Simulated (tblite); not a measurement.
**Frequency calculation, with input and output: CH4BrFGe**

- system: CH4BrFGe
- method: GFN2-xTB harmonic vibrations, gas phase (tblite 0.8.0)

It belongs to a series of runs on one base structure; here: terminal Ge group replaced by H.

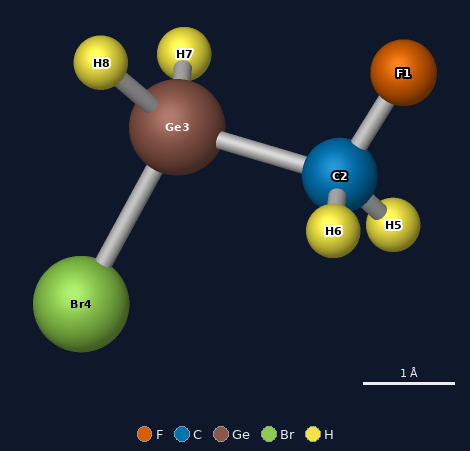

**Figure 1.** The structure as given in the input (ball-and-stick view, seen at a tilt; atoms are numbered from 1 in the order of the input). Sticks mark near contacts.

## The input
```
{"job": {"kind": "ir", "xc": "GFN2-xTB", "basis": "xTB"}, "charge": 0, "multiplicity": 1}
F     -1.787102    -0.617078     0.759240
C     -1.024575     0.281327     0.053664
Ge     0.864731    -0.359521     0.023834
Br     2.016346     1.199975    -1.163892
H     -1.452448     0.352403    -0.951975
H     -1.123148     1.252572     0.550242
H      1.028797    -1.677096    -0.692859
H      1.486456    -0.423168     1.397181
```

The first line tells a small driver script what to run in tblite; the rest is the geometry in Å.

Hardware: 1 CPU thread, shared host.

Run as:
```bash
OMP_NUM_THREADS=1 python <driver script> task.json out
```

## The program's output
```
mode    cm-1     km/mol
  1      46.6     13.75
  2      83.6     11.28
  3     227.8      2.40
  4     306.0     13.19
  5     390.7     34.92
  6     554.2     15.84
  7     561.4     40.40
  8     658.4    403.30
  9     753.4     42.45
 10     801.6    217.07
 11    1026.6     60.38
 12    1177.5     12.70
 13    1243.7      2.11
 14    1411.7      1.92
 15    1901.1    137.36
 16    1963.5    379.99
 17    2917.9     18.22
 18    2921.9     27.74
```

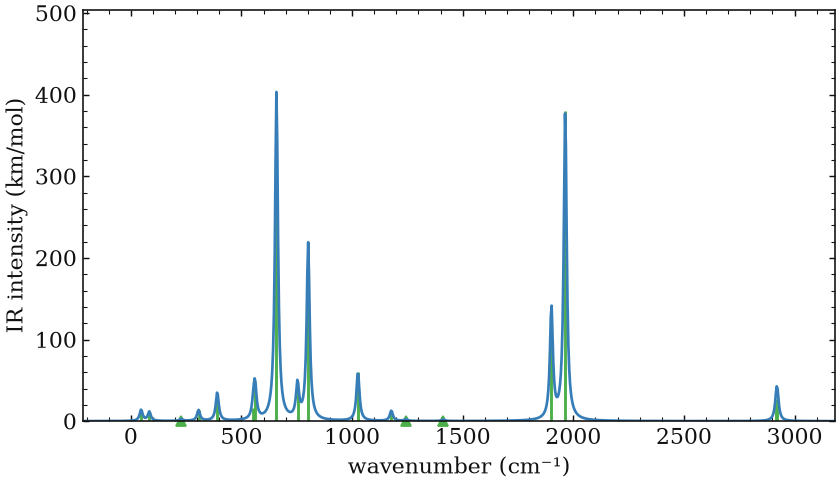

**Figure 2.** Harmonic infrared spectrum, unscaled: sticks (degenerate modes added up, dark ones marked on the axis) with a Lorentzian envelope of 16 cm⁻¹ full width, scaled to the tallest stick. 18 modes from 47 to 2922 cm⁻¹, none imaginary. The strongest line is at 658 cm⁻¹ (403 km/mol).

## Key numbers

- outcome: converged
- total energy: −407.0839 eV
- zero-point energy: 27.0870 kcal/mol
- peak memory: 0.18 GiB

The GFN2-xTB harmonic vibrations run behind this (8 atoms in its input) took 0.24 s (wall time) on one thread of Arm Neoverse N1. The machine was shared with other jobs.
